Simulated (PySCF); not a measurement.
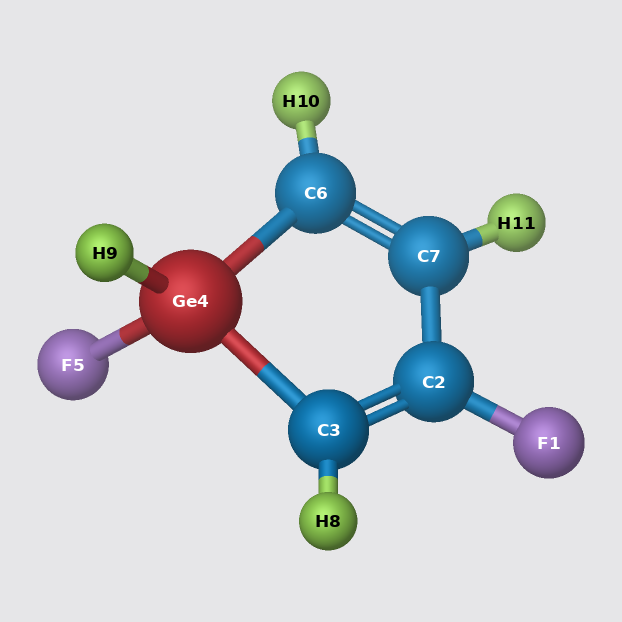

The geometry was computed by an optimisation with GFN2-xTB. No frequency run is at hand to confirm it as a minimum. Method: B3LYP/pcJ-1 (pcSseg-1 on Ge) indirect spin-spin coupling, non-relativistic, gas phase (PySCF 2.14.0). Isotopes: 13C, 19F, 1H.

Give the spin–spin coupling constants of these pairs, with the number of bonds between them: F1/C3, F1/C7, C3/F5, F5/C6, F5/H9, F1/H8, F1/C6, C2/F5.

| pair | bonds apart | J (Hz) |
| --- | --- | --- |
| F1, C3 | 2 | −0.7 |
| F1, C7 | 2 | 43.9 |
| C3, F5 | 2 | 3.8 |
| F5, C6 | 2 | 2.6 |
| F5, H9 | 2 | 54.0 |
| F1, H8 | 3 | 10.9 |
| F1, C6 | 3 | −0.7 |
| C2, F5 | 3 | 8.0 |

Density functionals are unreliable for couplings to fluorine, so those rows may be far off.

The geometry is semi-empirical. Around Ge such bond lengths and angles can be off by a tenth of an ångström or more and by several degrees, and values that hang on the shape move with them.

Time and hardware: the PySCF run behind this (11 atoms in its input) took 45 s of wall time on one thread of Arm Neoverse V2, with a peak memory of 0.96 GiB. The host was shared with other jobs.
